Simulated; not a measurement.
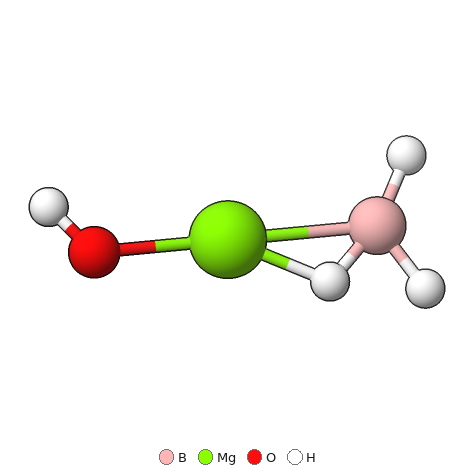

The picture shows the input geometry.

Input:

```yaml
crystal:
  periodic: [false, false, false]
  atoms:
    - {symbol: B, position_ang: [-1.816367, 0.382220, -1.099778]}
    - {symbol: Mg, position_ang: [0.091481, -0.017731, 0.048681]}
    - {symbol: O, position_ang: [1.792658, -0.377245, 1.083888]}
    - {symbol: H, position_ang: [-2.316604, -0.495279, -1.731475]}
    - {symbol: H, position_ang: [-2.306566, 1.467651, -1.063382]}
    - {symbol: H, position_ang: [2.255850, 0.240876, 1.665560]}
    - {symbol: H, position_ang: [-1.107822, -0.512382, -0.957819]}
basis:
  gaussian: {orbitals: def2-SVP}
total_charge: 1
hamiltonian: {xc: pbe, dispersion: d4}
relax: {f_tol: 0.03, max_steps: 250}
```

Command:

```sh
dft run in.yaml --threads 2 --pin off --events-out ev --progress --plain --max-ram 4352MiB
```

What the program printed (its end):

```
mean field -8214.18341644 eV, -301.8656727807 hartree, gradient 2.4e-5 eV, S^2 0.000000; 3 other end points of the search recorded, 0 dependent functions left out
the calculation of the forces begins
reference -8214.18346086 eV, -301.8656744130 hartree; 14, 14 occupied and 52, 52 virtual orbitals, 708 factors
Total energy: -8214.24055930 eV, -301.8677727421 hartree
Atom 0 at    -1.857601     0.049702    -1.248765 Å, force    -0.000618     0.006729     0.001877 eV/Å
Atom 1 at     0.135810     0.209021     0.181975 Å, force    -0.001030    -0.001143    -0.002385 eV/Å
Atom 2 at     1.627644    -0.080836     1.085434 Å, force    -0.000733     0.003545     0.002108 eV/Å
Atom 3 at    -2.834517    -0.008029    -1.945805 Å, force    -0.000665    -0.000728     0.000247 eV/Å
Atom 4 at    -1.588723     1.124706    -0.698634 Å, force    -0.000930    -0.000121    -0.000889 eV/Å
Atom 5 at     2.267388     0.348422     1.674645 Å, force     0.005329    -0.000886     0.003127 eV/Å
Atom 6 at    -1.157372    -0.954876    -1.103177 Å, force    -0.001353    -0.007396    -0.004086 eV/Å
Dipole moment:    -0.988037     0.315144    -0.553077 e Å
```

The run behind this (7 atoms in its input) took 14 s (wall time) on 2 threads of Arm Neoverse V1. The host was shared with other jobs. The program was a development build.
